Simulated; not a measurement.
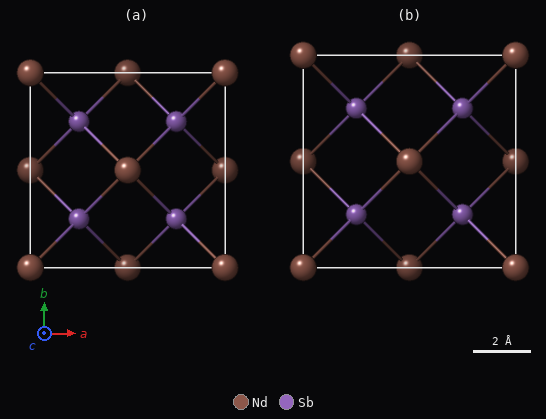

The structure of solid NdSb2 (a generated structure, set up in Fm-3m) (coarse preliminary run) before (left) and after (right) a relaxation, at one scale.

Style: ball-and-stick. Shown: the conventional cell (4 times the calculation's cell), along the c axis. Lengths and directions refer to the drawn axes.

The calculation used DFT PBE, scalar-relativistic, plane waves, PAW; 4f electrons in the core of a trivalent norm-conserving potential. (plane-wave cutoff 660 eV; k-point mesh 4 × 4 × 4; occupations gaussian; smearing width 0.1 eV; no spin polarisation; cell and atoms relaxed; force threshold 0.04 eV/Å; at most 70 steps)

Question: Summarise the run.

Answer: The atoms keep their places relative to the cell (all moves are under 0.005 Å). Cell: a = b = c 6.845 → 7.464 Å (+9.0 %). Volume +29.6 %. Near-neighbour distances that change, for instance: Nd–Sb 2.964 → 3.232 Å. The space group stays Fm-3m (No. 225). Over 3 accepted moves (4 points after the start) the energy falls by 1.149 eV per cell of the calculation. All forces vanish by symmetry, so only the cell relaxes. The pressure goes from 18.78 to 0.29 GPa. At 1 point the geometry stayed and the basis and grid were re-selected for the new cell (energy shift of 2.8 meV per cell of the calculation at most each time). The run took 13 s on 1 thread of Arm Neoverse V1, on a shared host, peak memory 0.39 GiB.
